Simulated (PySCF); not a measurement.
CH$_{11}$ClSi$_{4}$ (SMILES [SiH3][Si]([SiH3])([SiH3])CCl)

```xyz
17

Si   -0.3467    2.3047   -0.4669
Si   -0.0035    0.0239   -0.0374
Si   -1.7759   -1.3439   -0.7343
Si    2.1172   -0.7458   -0.6752
C    -0.0185   -0.0744    1.8995
Cl    0.2335   -1.7670    2.4181
H    -0.3590    2.5347   -1.9125
H     0.6921    3.1806    0.0838
H    -1.6158    2.8267    0.0493
H    -1.6033   -2.7610   -0.4153
H    -1.9076   -1.2459   -2.1910
H    -3.0664   -0.9382   -0.1677
H     2.3690   -2.1504   -0.3522
H     2.2565   -0.6083   -2.1283
H     3.2091    0.0275   -0.0741
H    -0.9650    0.2420    2.3334
H     0.7773    0.5068    2.3609
```

Geometry: GFN2-xTB.

Method: CAM-B3LYP/def2-SVPD, SCF density, gas phase in PySCF.

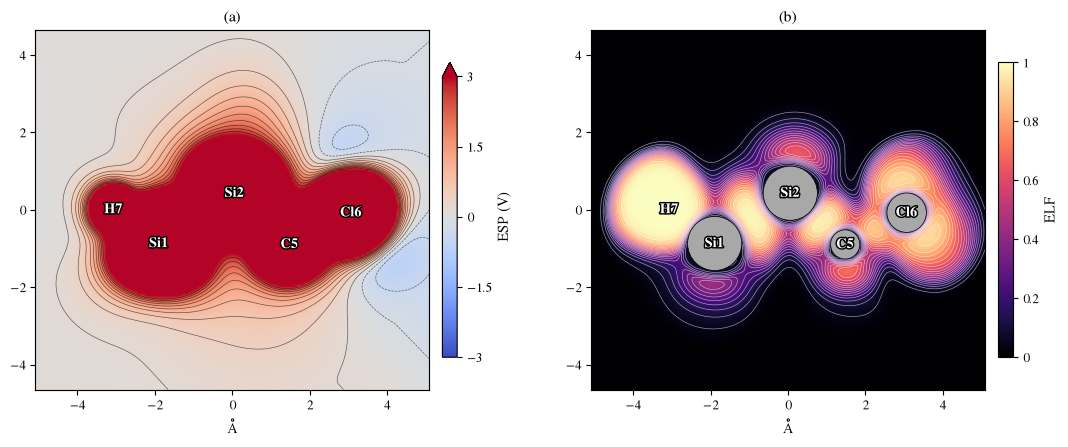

Figure 1. (a) molecular electrostatic potential; (b) ELF on the plane of atoms Si1, Si2 and C5. Grey discs cover the atomic cores in the ELF map.

What does the map show?

The plane passes through Si, C, Cl and H nuclei.
C–Cl (1.79 Å): the ELF peaks at about 0.90 between the atoms, as expected for a shared electron pair.
C–Si (1.94 Å): the ELF peaks at about 1 between the atoms; a shared electron pair.
Si–Si (2.35 Å): the ELF peaks at about 1 between the atoms, as expected for a shared electron pair.
Si–H (1.46 Å): the ELF climbs to about 1 towards the hydrogen, as it does in any bond to H.
The ELF also peaks beside Cl6, away from the bonds: lone-pair regions.
In this plane, outside the dense part of the molecule, the potential is most negative (−0.7 V) near Cl6.

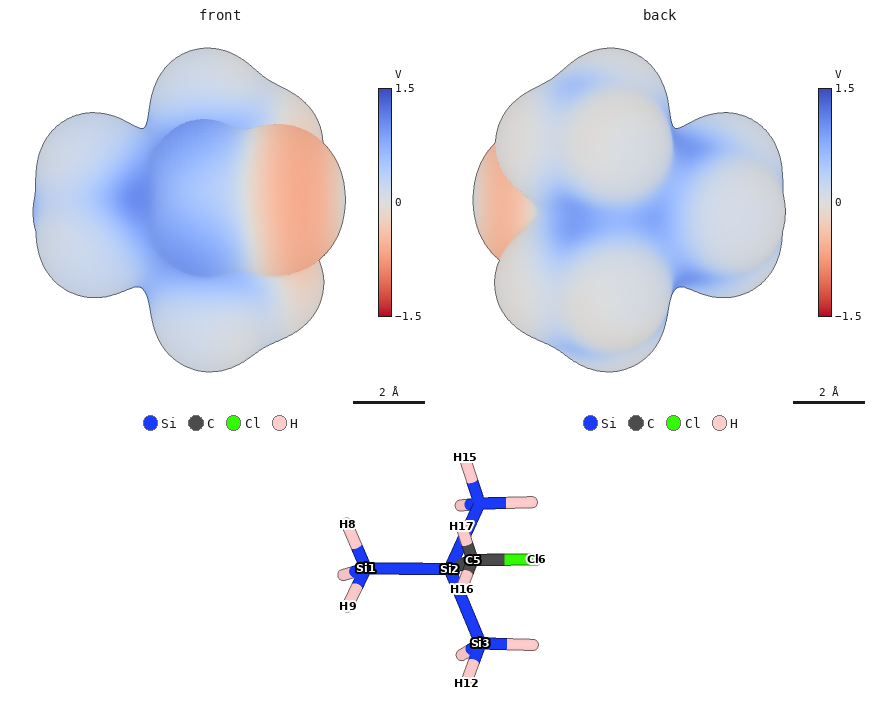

Figure 2. The electrostatic potential painted on the density surface at 0.001 e/bohr³, seen from the front and from behind; the colour scale runs from red (negative) to blue (positive). The bare structure is drawn below in the same view.

Where is the surface potential most negative and most positive?

The most negative region (about −0.6 V) lies over Cl6, the most positive (about +1.0 V) over Si1 and C5.

Timing: the TDDFT CAM-B3LYP/def2-SVPD run behind this (17 atoms in its input) took 1.8 min (wall time) on one thread of Arm Neoverse N1, with a peak memory of 1 GiB. The host was shared with other jobs, which can slow a run.
